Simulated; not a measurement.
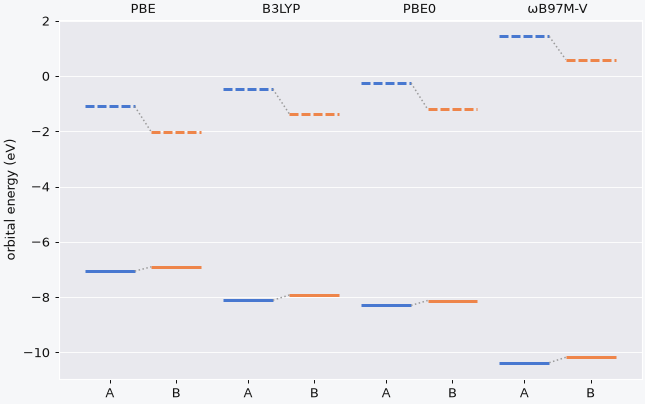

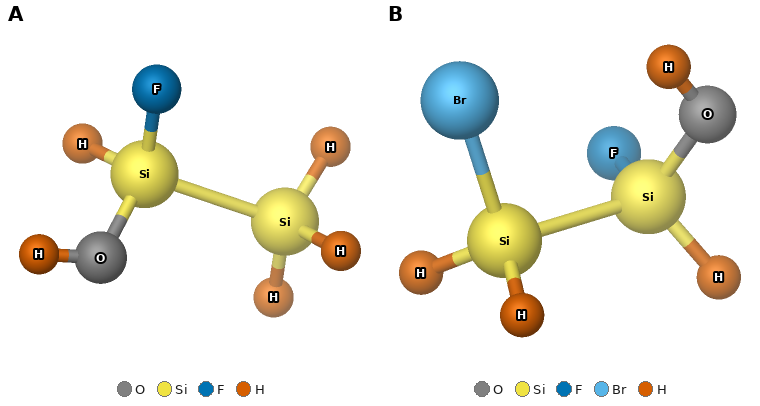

One change: A, Si₂H₅OF (SMILES O[Si@@H](F)[SiH3]), becomes B, Si₂H₄OBrF (SMILES O[Si@H](F)[SiH2]Br). H on Si is replaced by Br. HOMO (solid) and LUMO (dashed) computed in def2-TZVPP at PBE0-D4/def2-TZVP geometries, both minima by their frequencies, gas phase. Empty levels above zero depend strongly on the basis.

What does the change do to HOMO and LUMO?

Answer. PBE: the HOMO rises by 0.16 eV, the LUMO falls by 0.93 eV, and the separation goes from 5.96 to 4.88 eV. B3LYP: the HOMO rises by 0.19 eV, the LUMO falls by 0.90 eV, and the separation goes from 7.64 to 6.55 eV. PBE0: the HOMO rises by 0.18 eV, the LUMO falls by 0.95 eV, and the separation goes from 8.05 to 6.92 eV. ωB97M-V: the HOMO rises by 0.19 eV, the LUMO falls by 0.84 eV, and the separation goes from 11.81 to 10.78 eV.

Do the functionals agree on the effect?

Answer. They agree on the direction for both levels; the HOMO shift lies between 0.16 and 0.19 eV and the LUMO shift between −0.95 and −0.84 eV, while the separations themselves differ by up to 5.9 eV between functionals.

Caveats: one conformer of each flexible molecule.
